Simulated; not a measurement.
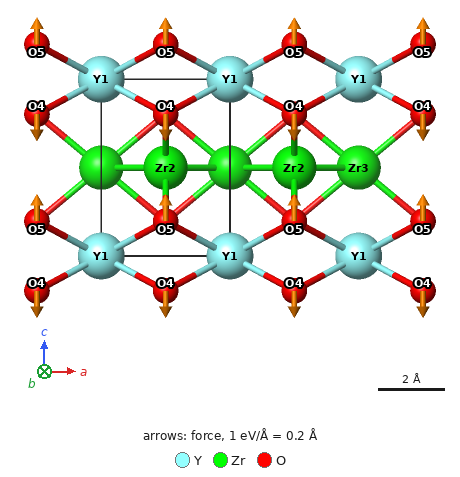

Starting geometry of crystalline YZr2O2 (a generated structure, set up in P4/mmm) (coarse preliminary run) with the computed forces as orange arrows. A ball-and-stick model of the cell of the calculation, repeated 2 × 1 × 1 with one cell outlined, seen along the b axis.

Computed with DFT PBE, scalar-relativistic, plane waves, PAW. Set-up: plane-wave cutoff 420 eV; k-point mesh 4 × 4 × 4; occupations gaussian; smearing width 0.1 eV; no spin polarisation; cell and atoms relaxed; force threshold 0.04 eV/Å; at most 70 steps.

Is this structure relaxed? If not, where do the atoms go?

It isn't relaxed: the largest force vector, on O atoms, is 4.18 eV/Å. The atoms end up moving mostly along the starting forces (cosine between the two patterns 1.00). The energy falls by 1.701 eV per cell of the calculation in 7 accepted moves (9 points after the start). Largest force component: 4.2 eV/Å at the start, 0.0003 eV/Å at the end. The pressure goes from −4.49 to 0.04 GPa. The SCF was repeated twice at an unchanged geometry on a basis and grid sized afresh for the cell, which shifted the energy by 12.4 meV per cell of the calculation at most. The largest moves relative to the cell, 0.46 Å, are those of O4 and O5. O4 goes along −c. Zr and Y stay in place. The drawn cell changes as follows: a = b 3.931 → 3.891 Å (−1.0 %), c 5.397 → 5.726 Å (+6.1 %); the volume changes by +3.9 %. Some distances before and after: Zr2–O4 2.556 → 2.324 Å, Y1–O4 2.976 → 3.178 Å, Y1–Zr2 3.338 → 3.461 Å, Zr2–Zr3 2.779 → 2.751 Å. The space group stays P4/mmm (No. 123).

Limits of the set-up: the k-point mesh may be coarse for a cell with partly filled bands.

Time and hardware: the PBE cell relaxation behind this (5 atoms in its input) needed 46 s of wall time on one thread of Intel Xeon at 2.7 GHz, with a peak memory of 0.41 GiB. Command: `dft run input.yaml --threads 1 --pin off --max-ram 2560MiB --backend cpu --events-out ev --progress --plain --runs-dir out`. The host was shared with other jobs. The program was a development build.
